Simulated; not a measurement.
**C3H6F4Si: density, localisation and related maps**

Input file:

```
basis:
  gaussian: {orbitals: def2-SVPD}
crystal:
  periodic: [false, false, false]
  atoms:
    - {symbol: C, position_ang: [0.597529, 0.223834, -1.733269]}
    - {symbol: C, position_ang: [-0.367634, 1.911198, 0.723737]}
    - {symbol: C, position_ang: [-1.456686, 0.892512, 0.934524]}
    - {symbol: F, position_ang: [-0.534972, 2.831898, -1.964319]}
    - {symbol: F, position_ang: [-0.965994, -0.365165, 0.907980]}
    - {symbol: F, position_ang: [-2.401346, 0.965794, -0.025932]}
    - {symbol: F, position_ang: [-2.080702, 1.044674, 2.114920]}
    - {symbol: Si, position_ang: [0.421133, 1.924649, -0.999683]}
    - {symbol: H, position_ang: [-0.387649, -0.255610, -1.838750]}
    - {symbol: H, position_ang: [1.216964, -0.414623, -1.083004]}
    - {symbol: H, position_ang: [1.071840, 0.273653, -2.725888]}
    - {symbol: H, position_ang: [1.720270, 2.639237, -0.885959]}
    - {symbol: H, position_ang: [0.410165, 1.737118, 1.484306]}
    - {symbol: H, position_ang: [-0.790053, 2.910709, 0.914404]}
hamiltonian: {xc: pbe0}
output: {forces: true, orbitals: {seedname: orbitals}}
```

Command:

```sh
dft run input.yaml --threads 2 --pin off --max-ram 5220MiB --events-out events.jsonl --progress --plain --runs-dir runs
```

Geometry: B3LYP-D3(BJ)/def2-SVP.

These are results of an electronic-structure code, isolated molecule in a Gaussian basis; Kohn-Sham density functional theory, functional PBE0, not measurements.

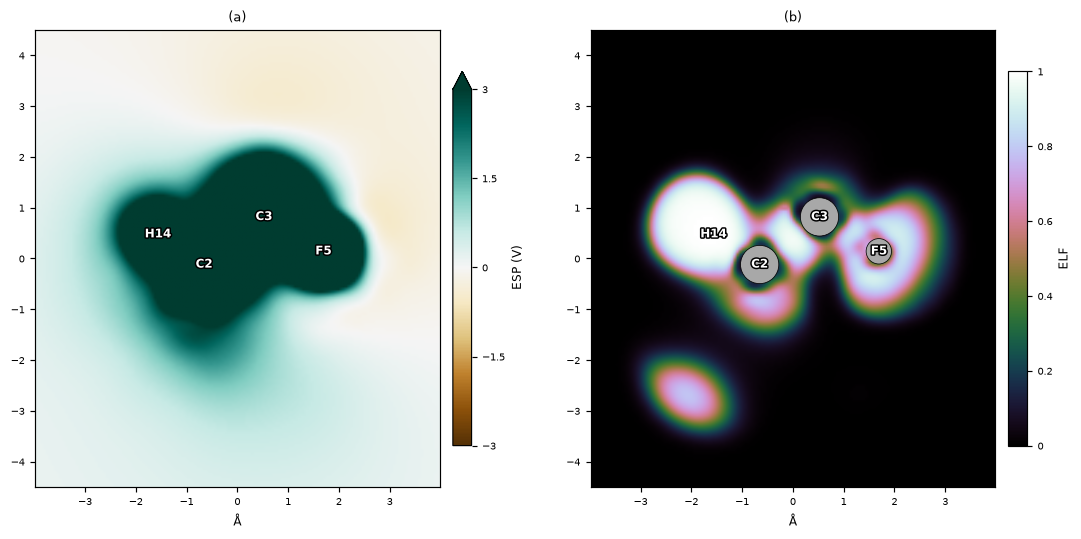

Figure 1. (a) molecular electrostatic potential; (b) ELF on the plane of atoms C2, C3 and F5. Grey discs cover the atomic cores in the ELF map.

Describe what can be read from this map.

Answer.
- The plane passes through C, F and H nuclei.
- C–F (1.35 Å): the ELF peaks at about 0.85 between the atoms, as expected for a polar covalent bond.
- C–C (1.51 Å): the ELF peaks at about 1 between the atoms (a shared electron pair).
- C–H (1.10 Å): the ELF climbs to about 1 towards the hydrogen, as it does in any bond to H (an ordinary covalent bond to hydrogen).
- The ELF also peaks beside F5, away from the bonds: lone-pair regions.
- In this plane, outside the dense part of the molecule, the potential is most negative (−0.5 V) near F5.

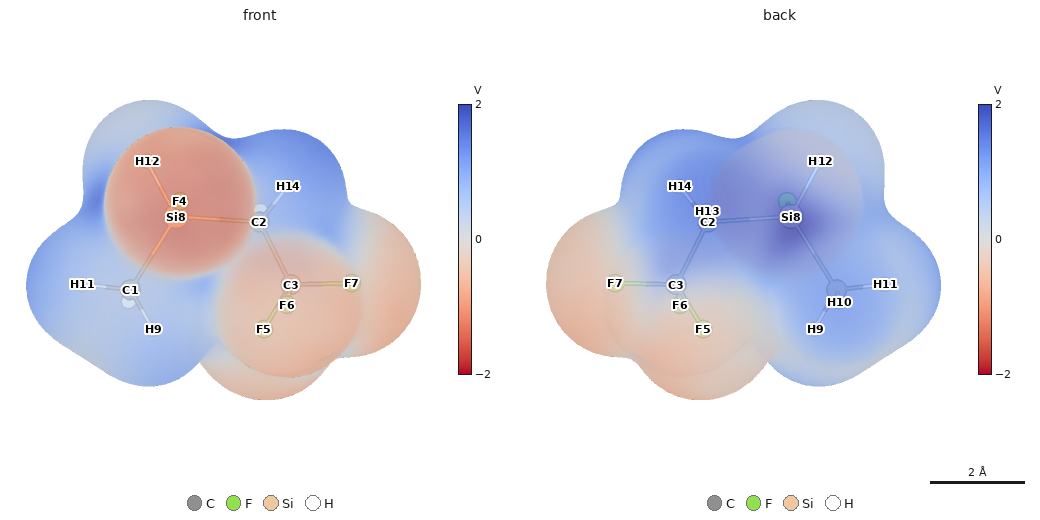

Figure 2. The electrostatic potential painted on the density surface at 0.002 e/bohr³, seen from the front and from behind; the colour scale runs from red (negative) to blue (positive).

Where is the surface potential most negative and most positive?

Answer. The most negative region (about −1.1 V) lies over F4, the most positive (about +1.7 V) over Si8.

How polar is the molecule by this calculation?

Answer. Its dipole moment is 2.50 D.

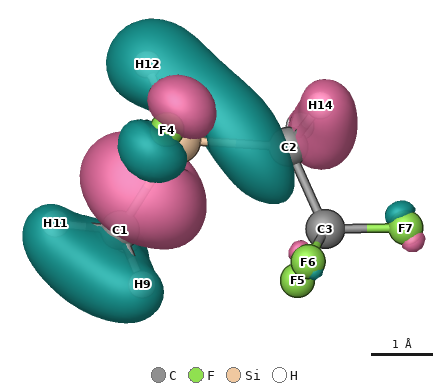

Figure 3. The HOMO at ±0.1 Å⁻³ᐟ² (teal and pink are the two phases), seen at a tilt.

Describe this orbital and give its energy.

Answer. It lies mainly on C1 (about 35 %), Si8 (about 25 %), C2 (about 10 %), F4 (about 10 %) and H12 (about 5 %). Its energy is −9.45 eV.

Cost: a run of the calculation behind this (14 atoms in its input) took 7.8 s of wall time on 2 threads of Intel Xeon 6975P-C (Granite Rapids). The host was shared with other jobs. The program was a development build.
